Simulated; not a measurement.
# C2H9ClOSi2 (SMILES CCO[SiH2][SiH2]Cl): what the fields show

Input file:

```
crystal:
  periodic: [false, false, false]
  atoms:
    - { symbol: C, position_ang: [0.575, -2.7366, -0.2045] }
    - { symbol: C, position_ang: [1.0392, -1.2695, -0.1299] }
    - { symbol: O, position_ang: [-0.1094, -0.3907, -0.0432] }
    - { symbol: Si, position_ang: [-1.60856, -1.19163, -0.08016] }
    - { symbol: Si, position_ang: [-3.27729, 0.47302, 0.06395] }
    - { symbol: Cl, position_ang: [-5.15701, -0.40785, 0.02669] }
    - { symbol: H, position_ang: [-0.0998, -2.8102, -1.083] }
    - { symbol: H, position_ang: [-0.0318, -2.9232, 0.6608] }
    - { symbol: H, position_ang: [1.3583, -3.3851, -0.2525] }
    - { symbol: H, position_ang: [1.6879, -1.1668, 0.7782] }
    - { symbol: H, position_ang: [1.6184, -1.0378, -1.0071] }
    - { symbol: H, position_ang: [-1.7424, -1.93755, -1.34286] }
    - { symbol: H, position_ang: [-1.73519, -2.02498, 1.08893] }
    - { symbol: H, position_ang: [-3.26634, 1.43279, -1.12533] }
    - { symbol: H, position_ang: [-3.19275, 1.26793, 1.30361] }
basis:
  gaussian: { orbitals: def2-SVP }
hamiltonian:
  xc: b3lyp
relax:
  f_tol: 0.015
  max_steps: 40
output:
  orbitals: {}
```

Run with:

```sh
dft run input.yaml --threads 2 --pin off --max-ram 3072MiB --backend cpu --events-out ev --progress --plain --runs-dir out
```

The fields are those of the relaxed geometry.

All numbers below come from RKS B3LYP/def2-SVP.

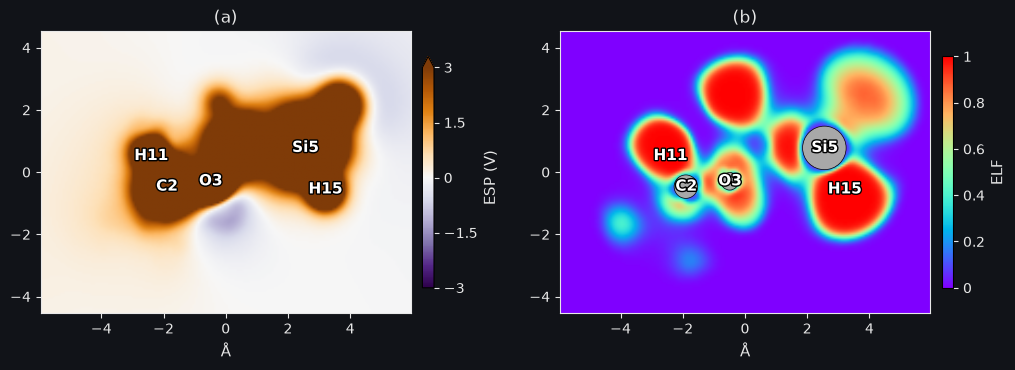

Figure 1. (a) electrostatic potential; (b) electron localisation function on the plane of atoms O3, C2 and H11. Grey discs cover the atomic cores in the ELF map.

### What do the fields say about this system?

- The plane passes through C, O, Si and H nuclei.
- C–O (1.42 Å): the ELF peaks at about 0.90 between the atoms: a shared but strongly polarised pair.
- C–H (1.11 Å): the ELF climbs to about 1 towards the hydrogen, as it does in any bond to H (an ordinary covalent bond to hydrogen).
- Si–H (1.49 Å): the ELF climbs to about 1 towards the hydrogen.
- The ELF also peaks beside O3 and Cl6, away from the bonds: lone-pair regions.
- In this plane, outside the dense part of the molecule, the potential is most negative (−1.3 V) near O3.

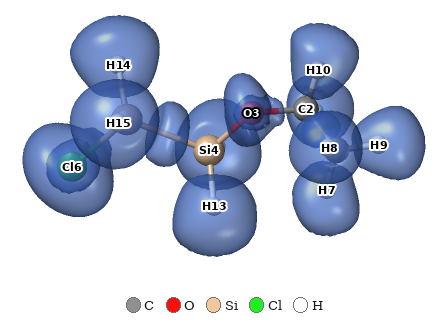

Figure 2. Isosurface of the ELF at 0.75 (blue), seen at a tilt. Core shells and regions of very low density are left out.

### Identify the bonds, lone pairs and shells in this picture.

The surface consists of one region between bonded C–C atoms (shared pairs), one region between bonded Si–Si atoms (shared pairs), nine regions around hydrogen nuclei, one region on Cl in which the atom's valence shell and bonds are merged and one region on O in which the atom's valence shell and bonds are merged. Profiles from the grid: C–C (1.52 Å): the ELF peaks at about 0.95 between the atoms, as expected for a covalent bond.

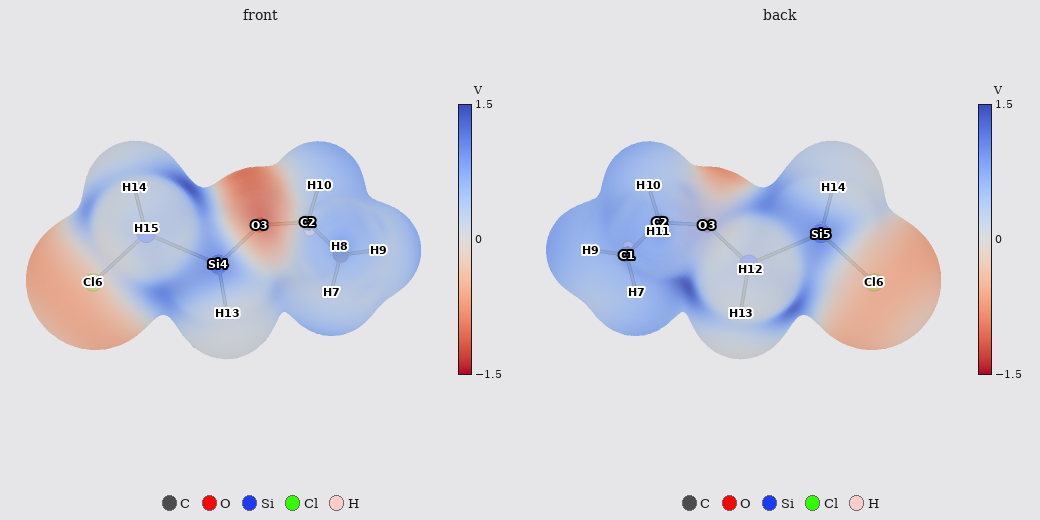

Figure 3. The electrostatic potential painted on the density surface at 0.002 e/bohr³, seen from the front and from behind; the colour scale runs from red (negative) to blue (positive).

### Which sites attract a positive test charge, and which a negative one?

A positive charge is drawn to the negative regions and a negative charge to the positive ones. The most negative region (about −1.0 V) lies over O3, the most positive (about +1.4 V) over Si4 and Si5. O3 is a likely acceptor of a hydrogen bond.

Cost: the B3LYP/def2-SVP relaxation behind this (15 atoms in its input) took 2.8 min (wall time) on 2 threads of Arm Neoverse V2, with a peak memory of 0.38 GiB. The host was shared, and the program was a development build.
